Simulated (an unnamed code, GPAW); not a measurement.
## 1T-SnSTe monolayer: dipole along the normal against field, fitted and tested on a withheld row

System: 1T-SnSTe monolayer, 1 Te, 1 Sn and 1 S in the cell. Cell as run: a = 3.891, b = 3.891, c = 19.324 Å, angles 90.0, 90.0, 120.0°, 3 atoms.

Method: unnamed-code plane waves; layer without images along its normal, relaxation of atoms and in-plane cell; induced dipole against applied field (GPAW 26.7.0 and the unnamed code). Settings shared by all rows: cutoff 400 eV. The layer's cell and atoms come from the relaxation; spin-orbit coupling and temperature are left out.

Results; the value marked ? is withheld:

| field (V/Å) | dipole along the normal (e·Å) |
| --- | --- |
| -0.2 | -0.1302 |
| -0.1 | -0.0901 |
| -0.05 | -0.0700 |
| 0 | -0.0503 |
| 0.05 | -0.0299 |
| 0.1 | -0.0099 |
| 0.2 | 0.0303 |
| 0.3 | ? |

**Question.** Fit the rows given and predict the dipole along the normal at field = 0.3 V/Å.

**Law.** In a weak field the induced dipole is proportional to the field, so the points should lie on a straight line whose intercept is the permanent dipole. In symbols, p = c0 + c1 F, with dipole along the normal in e·Å.

**Fit.** Least squares on 7 rows: the means are -3.9651e-18 for F and -0.0500143 for the value; the sums about the means are Sxx = 0.105 and Sxy = 0.042125. So c1 = Sxy/Sxx = 0.40119 and c0 = -0.0500143 − c1 × (-3.9651e-18) = -0.050014.

| field (V/Å) | computed | fit | computed − fit |
| --- | --- | --- | --- |
| -0.2 | -0.1302 | -0.13025 | 0.00005 |
| -0.1 | -0.0901 | -0.09013 | 0.00003 |
| -0.05 | -0.0700 | -0.07007 | 0.00007 |
| 0 | -0.0503 | -0.05001 | -0.00029 |
| 0.05 | -0.0299 | -0.02995 | 0.00005 |
| 0.1 | -0.0099 | -0.00990 | 0.00000 |
| 0.2 | 0.0303 | 0.03022 | 0.00008 |

The slope, 0.401 e Å²/V, is the response of the cell; times 14.40 eV Å it is a polarisability volume α of 5.78 Å³. Over the cell's area of 13.11 Å², 4πα/A = 5.54 Å, which in a slab model is d (1 − 1/ε).

**Prediction.** At field = 0.3 V/Å the law predicts 0.07034 e·Å. The computed value is 0.0705 e·Å, 0.00016 above the prediction (0.2 % of it). The row lies beyond the fitted rows, so this is an extrapolation. The miss is 1.3 times the rms residual of the fit, 0.00012.

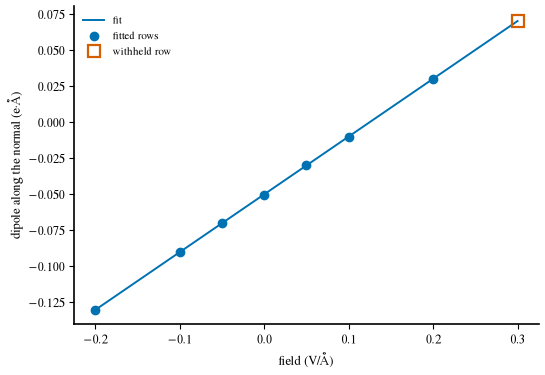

The rows, the fitted law and the withheld row.

Measured cost of this study's runs, whether or not they are used above (GPAW, whole script, PBE, SnTeS, 3 atoms, k-mesh 9×9, cutoff 400 eV): 8 runs, 30 to 83 s each, on 1 thread of Intel Xeon 6975P-C (Granite Rapids), shared host.

[Hosts, paths, dates, database ids (printed as entryN), source tags and the programs' standing remarks are cut or masked in the printed files.]
